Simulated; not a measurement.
**Molecular dynamics, with input and output: Si16C (part 1 of 2)**

System: Si16C (defect cell, 17 atoms in the cell).
Method: DFT PBEsol, scalar-relativistic, plane waves, PAW, PAW set soft_1, spin-polarised.

It belongs to a series of runs on one base structure; here: dynamics from the start. Figures and captions count atoms from 1; the log counts them from 0 in places.

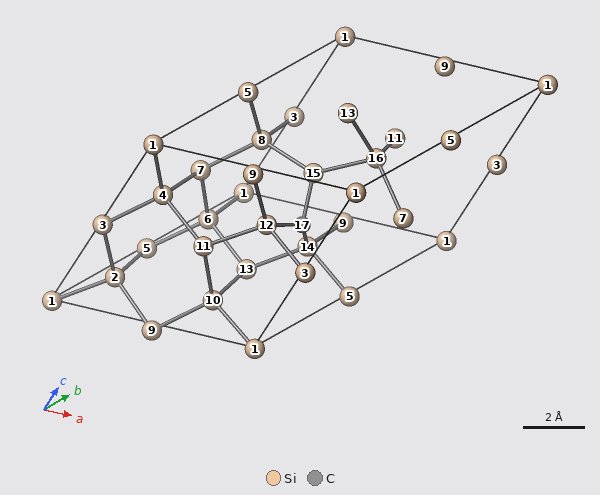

**Figure 1.** The input geometry (ball-and-stick view of the cell of the calculation, seen at an oblique angle; atoms are numbered from 1 in the order of the input). An atom can appear more than once, as a periodic image.

The input
```yaml
accuracy: low
crystal:
  lattice:
    - [0.0, 5.43, 5.43]
    - [5.43, 0.0, 5.43]
    - [5.43, 5.43, 0.0]
  atoms:
    - { symbol: Si, position: [0.0113914, -0.00395694, -0.00414375] }
    - { symbol: Si, position: [0.15481895, 0.11156251, 0.11115537] }
    - { symbol: Si, position: [0.01585416, -0.0032923, 0.48437419] }
    - { symbol: Si, position: [0.12661291, 0.12106955, 0.62254787] }
    - { symbol: Si, position: [0.01670594, 0.48496561, -0.00472685] }
    - { symbol: Si, position: [0.12741298, 0.62269909, 0.12016957] }
    - { symbol: Si, position: [0.02570947, 0.49338322, 0.49255839] }
    - { symbol: Si, position: [0.13196614, 0.62827909, 0.62685545] }
    - { symbol: Si, position: [0.52965536, -0.02277623, -0.02180574] }
    - { symbol: Si, position: [0.63699885, 0.11171664, 0.11166528] }
    - { symbol: Si, position: [0.49996013, 0.01021976, 0.48543551] }
    - { symbol: Si, position: [0.64706541, 0.13322684, 0.58340913] }
    - { symbol: Si, position: [0.50072878, 0.48560876, 0.01015565] }
    - { symbol: Si, position: [0.64800332, 0.58225926, 0.13423909] }
    - { symbol: Si, position: [0.47971829, 0.56337637, 0.56572213] }
    - { symbol: Si, position: [0.65984885, 0.65389493, 0.65350274] }
    - { symbol: C, position: [0.65917905, 0.40113653, 0.40230128] }
magnetization:
  spin_polarized: true
basis:
  ecutwfc: 420.0
kpoints:
  mp_grid: { grid: [2, 2, 2] }
hamiltonian:
  xc: pbesol
  pseudopotentials: { kind: paw, paw: { folder: soft_1 } }
scf:
  occupations: { method: fermi_dirac, width: 0.02 }
  lower_state_search: "off"
md:
  timestep: 1
  n_steps: 130
  ensemble: nvt_nose_hoover
  temperature: 600.0
  initial_velocities: maxwell_boltzmann
  seed: 662934
  nose_hoover: { tau: 50.0, chain_length: 5 }
```

Run on 1 thread of Intel Xeon (Sapphire Rapids), 32 GiB of memory available, shared host.

Command:
```bash
dft run input.yaml --threads 1 --pin off --max-ram 3072MiB --backend cpu --events-out ev --progress --plain --runs-dir out
```

What the program printed
```
Warning: md: disabling space-group detection — thermal motion breaks the input geometry's symmetry, so no spatial operation reduces the k-mesh or symmetrises the density; time reversal is kept, so that k and −k are solved as one point where they differ and the mesh holds both, and exact exchange and, on two spinor components, a DFT+U term hold to it where the run has them: on two components no moment then forms, and a state that bears one, which a typed moment (crystal.atoms[].spin; refused beside efield: under a hybrid functional) reaches, can lie lower, under hf by electronvolts; crystal.symmetry.detect: false (a key that needs symmetry detection or time reversal refuses this as the deck is read) with time_reversal: false beside it drops time reversal too
Warning: [file] the record states the generating functional pbe (its physics header spells it `PBE`), which answers neither for hamiltonian.xc's functional nor for the pbesol family's — results may be inconsistent (PPs are generated against a specific XC)
Warning: [file] the record states the generating functional pbe (its physics header spells it `PBE`), which answers neither for hamiltonian.xc's functional nor for the pbesol family's — results may be inconsistent (PPs are generated against a specific XC)
Engine: dft, x86_64-unknown-linux-gnu
Pseudopotentials: kind: paw
Pseudopotential: Si, paw, valence charge 4, recommended cutoff 420 eV (normal), [file]
Pseudopotential: C, paw, valence charge 4, recommended cutoff 420 eV (normal), [file]
Functional definition: PBEsol
  exchange = pbesol_x
  correlation = pbesol_c
Crystal: 17 atoms, lattice volume = 320.206 Å³
Basis set: ecut = 420 eV, 6231 PW (Γ), exchange–correlation on 108×108×108 points (8 copies of the dense FFT grid, shifted against one another)
Bands: 51, of which v1, the nominal top of the filled ones, is band 34 counted from 1 (33 counted from 0)
Symmetry: 1 space group operations
k-points: 8
Non-local potential: Si, projectors of the file, l = 0: 2, l = 1: 2, l = 2: 1
Non-local potential: C, projectors of the file, l = 0: 2, l = 1: 2, l = 2: 1
PAW form: soft (Blöchl's): semilocal exchange-correlation on the pseudo side does not see the compensation charge
PAW frozen core: Si, regenerated for the run's functional, and the local potential with it (the file was generated under x = pbe(κ = 0.804, μ = 0.2195149727645171), c = pbe(β = 0.06672455060314922))
PAW frozen core: C, regenerated for the run's functional, and the local potential with it (the file was generated under x = pbe(κ = 0.804, μ = 0.2195149727645171), c = pbe(β = 0.06672455060314922))
PAW one-centre angular grid: Si, 110 points (default); XC on 64 Gauss nodes
PAW one-centre angular grid: C, 110 points (default); XC on 64 Gauss nodes
Initial density: superposition of atomic densities (chi_scale 0.1, normalization cell, long waves kept (reshape's long-wave potential 0.13 eV rms))
Initial wavefunctions: pseudopotential atomic-orbital guess
Functional: x = pbesol(κ = 0.804, μ = 0.12345679012345678), c = pbesol(β = 0.046)
SCF iter   1: F=—  HF=-10189.006303 eV  |F-HF|=—  |Δ(HF+E_count)|=         —  Δρ=2.78e-2 (↑2.78e-2 ↓2.78e-2)  dr2=1.13e1  dr2_m=0.00e0  M=0.000 μB ∫|m|=0.000 μB  β_m=0.30  ethr=3.10e-3  ⟨swp⟩=9.9  Hψ=2433  notcnv=0  defer=14
preconditioner: auto → Resta (q_TF=auto, 2.107 Å⁻¹)  ε∞=5.3  [insulator: Δε(μ)=0.105 eV  Ē_g=8.260 eV  σ=0.020 eV  W_gap=0.86  n_scr=58 (ndim 8)  ℏωp=17.1 eV  f_vac=0.000  D(μ)=1.59/eV (n_scr^D=0)  ε∞_Penn≈5.3]
spin=Collinear: Resta preconditioning applied to the charge; magnetization (m = ρ↑ − ρ↓) channel mixes plain (no charge-response kernel on spin).
SCF iter   2: F=—  HF=-10187.168415 eV  |F-HF|=—  |Δ(HF+E_count)|=    1.84e0  Δρ=1.85e-2 (↑1.85e-2 ↓1.85e-2)  dr2=4.45e0  dr2_m=0.00e0  M=0.000 μB ∫|m|=0.000 μB  β_m=0.53  ethr=3.10e-3  ⟨swp⟩=2.8  Hψ=832  notcnv=0  defer=66
SCF iter   3: F=—  HF=-10177.609732 eV  |F-HF|=—  |Δ(HF+E_count)|=    9.56e0  Δρ=1.76e-2 (↑1.63e-2 ↓1.76e-2)  dr2=4.56e-1  dr2_m=8.01e-1  M=8.736 μB ∫|m|=8.736 μB  ethr=3.10e-3  ⟨swp⟩=2.5  Hψ=673  notcnv=0  defer=66
Mixer restart at iter 3: flushing history
SCF iter   4: F=—  HF=-10184.803308 eV  |F-HF|=—  |Δ(HF+E_count)|=         —  Δρ=1.63e-2 (↑1.40e-2 ↓1.63e-2)  dr2=3.71e-1  dr2_m=6.02e-1  M=0.765 μB ∫|m|=0.842 μB  β_m=0.53  ethr=6.71e-4  ⟨swp⟩=4.1  Hψ=1853  notcnv=0  defer=148
SCF iter   5: F=—  HF=-10185.566140 eV  |F-HF|=—  |Δ(HF+E_count)|=   7.63e-1  Δρ=8.67e-3 (↑7.17e-3 ↓8.67e-3)  dr2=1.17e-1  dr2_m=1.63e-1  M=0.439 μB ∫|m|=0.529 μB  β_m=0.77  ethr=5.46e-4  ⟨swp⟩=2.0  Hψ=987  notcnv=0  defer=147
SCF iter   6: F=—  HF=-10185.868123 eV  |F-HF|=—  |Δ(HF+E_count)|=   3.02e-1  Δρ=1.87e-3 (↑1.87e-3 ↓8.93e-4)  dr2=1.98e-2  dr2_m=3.36e-3  M=0.096 μB ∫|m|=0.157 μB  β_m=0.76  ethr=1.72e-4  ⟨swp⟩=3.0  Hψ=1420  notcnv=0  defer=147
SCF iter   7: F=—  HF=-10185.872118 eV  |F-HF|=—  |Δ(HF+E_count)|=   3.99e-3  Δρ=1.32e-3 (↑5.17e-4 ↓1.32e-3)  dr2=9.91e-3  dr2_m=1.86e-3  M=0.020 μB ∫|m|=0.076 μB  β_m=0.82  ethr=2.91e-5  ⟨swp⟩=2.9  Hψ=1379  notcnv=0  defer=147
Mixer restart at iter 7: flushing history
SCF iter   8: F=—  HF=-10185.874135 eV  |F-HF|=—  |Δ(HF+E_count)|=         —  Δρ=1.67e-4 (↑1.67e-4 ↓1.67e-4)  dr2=8.86e-4  dr2_m=0.00e0  M=0.000 μB ∫|m|=0.000 μB  β_m=0.82  ethr=1.46e-5  ⟨swp⟩=6.2  Hψ=1259  notcnv=0  defer=75
SCF iter   9: F=—  HF=-10185.874092 eV  |F-HF|=—  |Δ(HF+E_count)|=   4.28e-5  Δρ=1.00e-4 (↑1.00e-4 ↓1.00e-4)  dr2=1.98e-4  dr2_m=0.00e0  M=0.000 μB ∫|m|=0.000 μB  β_m=0.82  ethr=1.30e-6  ⟨swp⟩=2.1  Hψ=614  notcnv=0  defer=75
SCF iter  10: F=—  HF=-10185.874103 eV  |F-HF|=—  |Δ(HF+E_count)|=   1.14e-5  Δρ=6.76e-5 (↑6.76e-5 ↓6.76e-5)  dr2=1.16e-4  dr2_m=0.00e0  M=0.000 μB ∫|m|=0.000 μB  β_m=0.71  ethr=2.91e-7  ⟨swp⟩=2.0  Hψ=602  notcnv=0  defer=75
SCF iter  11: F=—  HF=-10185.874094 eV  |F-HF|=—  |Δ(HF+E_count)|=   9.66e-6  Δρ=1.39e-5 (↑1.39e-5 ↓1.39e-5)  dr2=4.60e-6  dr2_m=0.00e0  M=0.000 μB ∫|m|=0.000 μB  β_m=0.83  ethr=1.71e-7  ⟨swp⟩=2.0  Hψ=601  notcnv=0  defer=75
SCF iter  12: F=—  HF=-10185.874062 eV  |F-HF|=—  |Δ(HF+E_count)|=   3.17e-5  Δρ=3.32e-6 (↑3.32e-6 ↓3.32e-6)  dr2=2.77e-7  dr2_m=0.00e0  M=0.000 μB ∫|m|=0.000 μB  β_m=0.85  ethr=6.77e-9  ⟨swp⟩=2.2  Hψ=515  notcnv=0  defer=75
SCF iter  13: F=-10185.874062 eV  HF=-10185.874062 eV  |F-HF|=2.42e-9  |Δ(HF+E_count)|=   1.69e-7  Δρ=6.66e-7 (↑6.66e-7 ↓6.66e-7)  dr2=9.25e-9  dr2_m=0.00e0  M=0.000 μB ∫|m|=0.000 μB  ethr=1.47e-10  ⟨swp⟩=4.1  Hψ=1238  notcnv=0
SCF 1 converged in 13 iterations: F = -10185.874062 eV  dr2 = 9.25e-9
  greatest PAW one-centre occupation: 0.672 electrons in one spin orbital (limit 2), on the C atom at site 16 (counted from 0), in its partial waves of l = 0
md step     0: t =     0.00 fs  T =   600.0 K  F+E_penalty+E_count = -10185.87406220 eV  E_kin = 1.240896 eV  conserved = -10184.63316621 eV  (13 SCF iters)
Initial density: handed on by an earlier stage of this run
Initial wavefunctions: those handed on with the density
iter 1 solved again at ethr=4.17e-6 eV; its pass at ethr=3.10e-3 eV (dr2=2.84e-3 eV) is discarded
SCF iter   1: F=—  HF=-10185.866495 eV  |F-HF|=—  |Δ(HF+E_count)|=         —  Δρ=4.88e-4 (↑4.88e-4 ↓4.88e-4)  dr2=3.84e-3  dr2_m=0.00e0  M=0.000 μB ∫|m|=0.000 μB  β_m=0.30  ethr=4.17e-6  ⟨swp⟩=6.2  Hψ=2027  notcnv=0  defer=4
preconditioner: auto → Resta (q_TF=auto, 2.107 Å⁻¹)  ε∞=5.6  [insulator: Δε(μ)=0.128 eV  Ē_g=7.998 eV  σ=0.020 eV  W_gap=0.92  n_scr=58 (ndim 8)  ℏωp=17.1 eV  f_vac=0.000  D(μ)=1.08/eV (n_scr^D=0)  ε∞_Penn≈5.6]
spin=Collinear: Resta preconditioning applied to the charge; magnetization (m = ρ↑ − ρ↓) channel mixes plain (no charge-response kernel on spin).
SCF iter   2: F=—  HF=-10185.865792 eV  |F-HF|=—  |Δ(HF+E_count)|=   7.03e-4  Δρ=3.29e-4 (↑3.29e-4 ↓3.29e-4)  dr2=1.57e-3  dr2_m=0.00e0  M=0.000 μB ∫|m|=0.000 μB  β_m=0.57  ethr=4.17e-6  ⟨swp⟩=1.4  Hψ=412  notcnv=0
SCF iter   3: F=—  HF=-10185.865328 eV  |F-HF|=—  |Δ(HF+E_count)|=   4.64e-4  Δρ=6.18e-5 (↑6.18e-5 ↓6.18e-5)  dr2=6.47e-5  dr2_m=0.00e0  M=0.000 μB ∫|m|=0.000 μB  β_m=0.56  ethr=2.32e-6  ⟨swp⟩=2.0  Hψ=680  notcnv=0
SCF iter   4: F=—  HF=-10185.865281 eV  |F-HF|=—  |Δ(HF+E_count)|=   4.66e-5  Δρ=2.38e-5 (↑2.38e-5 ↓2.38e-5)  dr2=8.33e-6  dr2_m=0.00e0  M=0.000 μB ∫|m|=0.000 μB  β_m=0.68  ethr=9.51e-8  ⟨swp⟩=2.0  Hψ=678  notcnv=0
SCF iter   5: F=—  HF=-10185.865281 eV  |F-HF|=—  |Δ(HF+E_count)|=   9.67e-7  Δρ=6.84e-6 (↑6.84e-6 ↓6.84e-6)  dr2=6.79e-7  dr2_m=0.00e0  M=0.000 μB ∫|m|=0.000 μB  β_m=0.77  ethr=1.22e-8  ⟨swp⟩=1.2  Hψ=428  notcnv=0
SCF iter   6: F=-10185.865281 eV  HF=-10185.865281 eV  |F-HF|=3.72e-9  |Δ(HF+E_count)|=   5.48e-8  Δρ=1.53e-6 (↑1.53e-6 ↓1.53e-6)  dr2=4.30e-8  dr2_m=0.00e0  M=0.000 μB ∫|m|=0.000 μB  ethr=1.47e-10  ⟨swp⟩=5.1  Hψ=1318  notcnv=0
SCF 2 converged in 6 iterations: F = -10185.865281 eV  dr2 = 4.30e-8
md step     1: t =     1.00 fs  T =   595.7 K  F+E_penalty+E_count = -10185.86528058 eV  E_kin = 1.232097 eV  conserved = -10184.63318470 eV  (6 SCF iters)
[... from here on the SCF iterations and repeated set-up lines of each step are left out, up to the last step ...]
md step     2: t =     2.00 fs  T =   582.6 K  F+E_penalty+E_count = -10185.83804784 eV  E_kin = 1.204923 eV  conserved = -10184.63313523 eV  (6 SCF iters)
md step     3: t =     3.00 fs  T =   561.1 K  F+E_penalty+E_count = -10185.79332134 eV  E_kin = 1.160355 eV  conserved = -10184.63301491 eV  (6 SCF iters)
md step     4: t =     4.00 fs  T =   532.1 K  F+E_penalty+E_count = -10185.73316151 eV  E_kin = 1.100479 eV  conserved = -10184.63282738 eV  (6 SCF iters)
md step     5: t =     5.00 fs  T =   497.3 K  F+E_penalty+E_count = -10185.66066459 eV  E_kin = 1.028412 eV  conserved = -10184.63258587 eV  (6 SCF iters)
md step     6: t =     6.00 fs  T =   458.4 K  F+E_penalty+E_count = -10185.57975612 eV  E_kin = 0.948087 eV  conserved = -10184.63231188 eV  (6 SCF iters)
md step     7: t =     7.00 fs  T =   417.7 K  F+E_penalty+E_count = -10185.49484678 eV  E_kin = 0.863913 eV  conserved = -10184.63203304 eV  (6 SCF iters)
md step     8: t =     8.00 fs  T =   377.3 K  F+E_penalty+E_count = -10185.41038996 eV  E_kin = 0.780323 eV  conserved = -10184.63177995 eV  (6 SCF iters)
md step     9: t =     9.00 fs  T =   339.1 K  F+E_penalty+E_count = -10185.33040842 eV  E_kin = 0.701316 eV  conserved = -10184.63157959 eV  (6 SCF iters)
md step    10: t =    10.00 fs  T =   304.6 K  F+E_penalty+E_count = -10185.25807867 eV  E_kin = 0.630046 eV  conserved = -10184.63144986 eV  (6 SCF iters)
md step    11: t =    11.00 fs  T =   274.9 K  F+E_penalty+E_count = -10185.19546042 eV  E_kin = 0.568558 eV  conserved = -10184.63139544 eV  (6 SCF iters)
md step    12: t =    12.00 fs  T =   250.3 K  F+E_penalty+E_count = -10185.14342663 eV  E_kin = 0.517728 eV  conserved = -10184.63140711 eV  (6 SCF iters)
md step    13: t =    13.00 fs  T =   230.8 K  F+E_penalty+E_count = -10185.10179858 eV  E_kin = 0.477391 eV  conserved = -10184.63146603 eV  (6 SCF iters)
md step    14: t =    14.00 fs  T =   216.0 K  F+E_penalty+E_count = -10185.06963848 eV  E_kin = 0.446637 eV  conserved = -10184.63154854 eV  (6 SCF iters)
md step    15: t =    15.00 fs  T =   205.1 K  F+E_penalty+E_count = -10185.04561884 eV  E_kin = 0.424169 eV  conserved = -10184.63163119 eV  (6 SCF iters)
md step    16: t =    16.00 fs  T =   197.6 K  F+E_penalty+E_count = -10185.02838276 eV  E_kin = 0.408660 eV  conserved = -10184.63169605 eV  (6 SCF iters)
md step    17: t =    17.00 fs  T =   192.9 K  F+E_penalty+E_count = -10185.01682740 eV  E_kin = 0.399032 eV  conserved = -10184.63173287 eV  (6 SCF iters)
md step    18: t =    18.00 fs  T =   190.8 K  F+E_penalty+E_count = -10185.01027244 eV  E_kin = 0.394630 eV  conserved = -10184.63173939 eV  (6 SCF iters)
md step    19: t =    19.00 fs  T =   191.1 K  F+E_penalty+E_count = -10185.00850469 eV  E_kin = 0.395259 eV  conserved = -10184.63172045 eV  (6 SCF iters)
md step    20: t =    20.00 fs  T =   194.0 K  F+E_penalty+E_count = -10185.01171160 eV  E_kin = 0.401131 eV  conserved = -10184.63168595 eV  (6 SCF iters)
md step    21: t =    21.00 fs  T =   199.6 K  F+E_penalty+E_count = -10185.02033224 eV  E_kin = 0.412714 eV  conserved = -10184.63164855 eV  (6 SCF iters)
md step    22: t =    22.00 fs  T =   208.2 K  F+E_penalty+E_count = -10185.03486318 eV  E_kin = 0.430547 eV  conserved = -10184.63162100 eV  (6 SCF iters)
md step    23: t =    23.00 fs  T =   220.0 K  F+E_penalty+E_count = -10185.05566177 eV  E_kin = 0.455044 eV  conserved = -10184.63161314 eV  (6 SCF iters)
md step    24: t =    24.00 fs  T =   235.2 K  F+E_penalty+E_count = -10185.08278733 eV  E_kin = 0.486335 eV  conserved = -10184.63162995 eV  (6 SCF iters)
md step    25: t =    25.00 fs  T =   253.4 K  F+E_penalty+E_count = -10185.11591041 eV  E_kin = 0.524174 eV  conserved = -10184.63167076 eV  (5 SCF iters)
md step    26: t =    26.00 fs  T =   274.6 K  F+E_penalty+E_count = -10185.15430100 eV  E_kin = 0.567916 eV  conserved = -10184.63173270 eV  (6 SCF iters)
md step    27: t =    27.00 fs  T =   298.1 K  F+E_penalty+E_count = -10185.19688459 eV  E_kin = 0.616572 eV  conserved = -10184.63180946 eV  (6 SCF iters)
md step    28: t =    28.00 fs  T =   323.4 K  F+E_penalty+E_count = -10185.24233369 eV  E_kin = 0.668885 eV  conserved = -10184.63189365 eV  (6 SCF iters)
md step    29: t =    29.00 fs  T =   349.8 K  F+E_penalty+E_count = -10185.28916063 eV  E_kin = 0.723417 eV  conserved = -10184.63198124 eV  (6 SCF iters)
md step    30: t =    30.00 fs  T =   376.5 K  F+E_penalty+E_count = -10185.33578384 eV  E_kin = 0.778612 eV  conserved = -10184.63207012 eV  (6 SCF iters)
md step    31: t =    31.00 fs  T =   402.7 K  F+E_penalty+E_count = -10185.38056016 eV  E_kin = 0.832823 eV  conserved = -10184.63215986 eV  (6 SCF iters)
md step    32: t =    32.00 fs  T =   427.6 K  F+E_penalty+E_count = -10185.42179719 eV  E_kin = 0.884323 eV  conserved = -10184.63224969 eV  (6 SCF iters)
md step    33: t =    33.00 fs  T =   450.3 K  F+E_penalty+E_count = -10185.45777151 eV  E_kin = 0.931327 eV  conserved = -10184.63233686 eV  (6 SCF iters)
md step    34: t =    34.00 fs  T =   470.0 K  F+E_penalty+E_count = -10185.48677701 eV  E_kin = 0.972040 eV  conserved = -10184.63241598 eV  (6 SCF iters)
md step    35: t =    35.00 fs  T =   485.8 K  F+E_penalty+E_count = -10185.50721322 eV  E_kin = 1.004747 eV  conserved = -10184.63247984 eV  (6 SCF iters)
md step    36: t =    36.00 fs  T =   497.0 K  F+E_penalty+E_count = -10185.51770435 eV  E_kin = 1.027934 eV  conserved = -10184.63252066 eV  (6 SCF iters)
md step    37: t =    37.00 fs  T =   503.1 K  F+E_penalty+E_count = -10185.51722732 eV  E_kin = 1.040423 eV  conserved = -10184.63253160 eV  (6 SCF iters)
md step    38: t =    38.00 fs  T =   503.6 K  F+E_penalty+E_count = -10185.50522394 eV  E_kin = 1.041494 eV  conserved = -10184.63250867 eV  (6 SCF iters)
md step    39: t =    39.00 fs  T =   498.5 K  F+E_penalty+E_count = -10185.48167316 eV  E_kin = 1.030957 eV  conserved = -10184.63245150 eV  (6 SCF iters)
md step    40: t =    40.00 fs  T =   488.0 K  F+E_penalty+E_count = -10185.44711104 eV  E_kin = 1.009191 eV  conserved = -10184.63236265 eV  (6 SCF iters)
md step    41: t =    41.00 fs  T =   472.5 K  F+E_penalty+E_count = -10185.40259966 eV  E_kin = 0.977113 eV  conserved = -10184.63224685 eV  (6 SCF iters)
md step    42: t =    42.00 fs  T =   452.6 K  F+E_penalty+E_count = -10185.34965420 eV  E_kin = 0.936116 eV  conserved = -10184.63211120 eV  (6 SCF iters)
md step    43: t =    43.00 fs  T =   429.4 K  F+E_penalty+E_count = -10185.29013995 eV  E_kin = 0.887966 eV  conserved = -10184.63196370 eV  (6 SCF iters)
md step    44: t =    44.00 fs  T =   403.6 K  F+E_penalty+E_count = -10185.22615042 eV  E_kin = 0.834686 eV  conserved = -10184.63181227 eV  (6 SCF iters)
md step    45: t =    45.00 fs  T =   376.4 K  F+E_penalty+E_count = -10185.15987872 eV  E_kin = 0.778427 eV  conserved = -10184.63166459 eV  (6 SCF iters)
md step    46: t =    46.00 fs  T =   348.8 K  F+E_penalty+E_count = -10185.09349461 eV  E_kin = 0.721341 eV  conserved = -10184.63152747 eV  (6 SCF iters)
md step    47: t =    47.00 fs  T =   321.8 K  F+E_penalty+E_count = -10185.02903828 eV  E_kin = 0.665476 eV  conserved = -10184.63140672 eV  (6 SCF iters)
md step    48: t =    48.00 fs  T =   296.2 K  F+E_penalty+E_count = -10184.96833841 eV  E_kin = 0.612692 eV  conserved = -10184.63130526 eV  (6 SCF iters)
md step    49: t =    49.00 fs  T =   273.0 K  F+E_penalty+E_count = -10184.91295585 eV  E_kin = 0.564601 eV  conserved = -10184.63122412 eV  (6 SCF iters)
md step    50: t =    50.00 fs  T =   252.7 K  F+E_penalty+E_count = -10184.86415099 eV  E_kin = 0.522527 eV  conserved = -10184.63116426 eV  (6 SCF iters)
```
